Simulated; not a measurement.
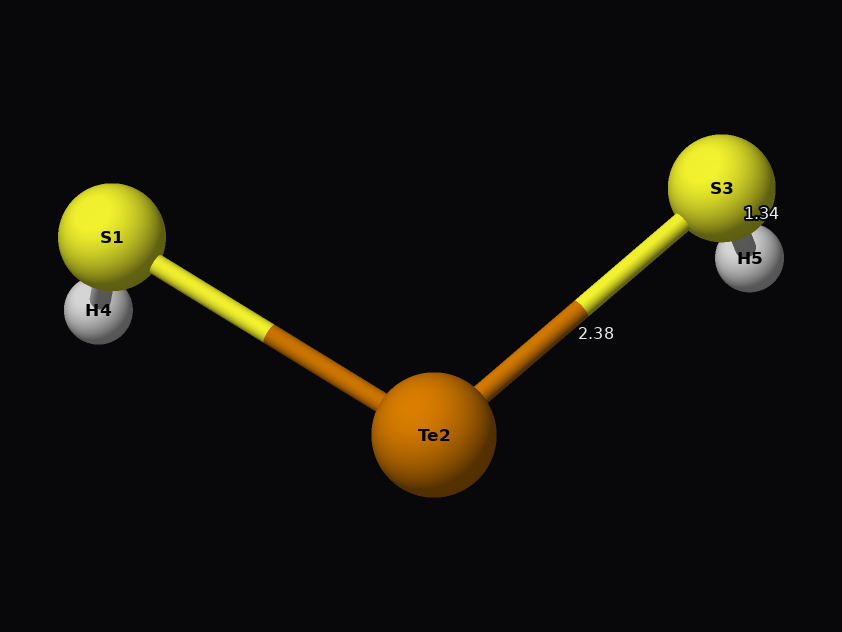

Bond lengths are marked in Å; every bond is drawn as one stick. The geometry was computed by an optimisation with PBE0-D4/def2-TZVP. No frequency run is at hand to confirm it as a minimum.

**Assign a bond order to each marked bond.**

Te2–S3 single; S3–H5 single.

**Give the structure as SMILES.**

S[Te]S

Run time: the PBE0-D4/def2-TZVP relaxation behind this (5 atoms in its input) took 25 s of wall time on 2 threads of Arm Neoverse V2. The host was shared, so the time is rough. The program was a development build.
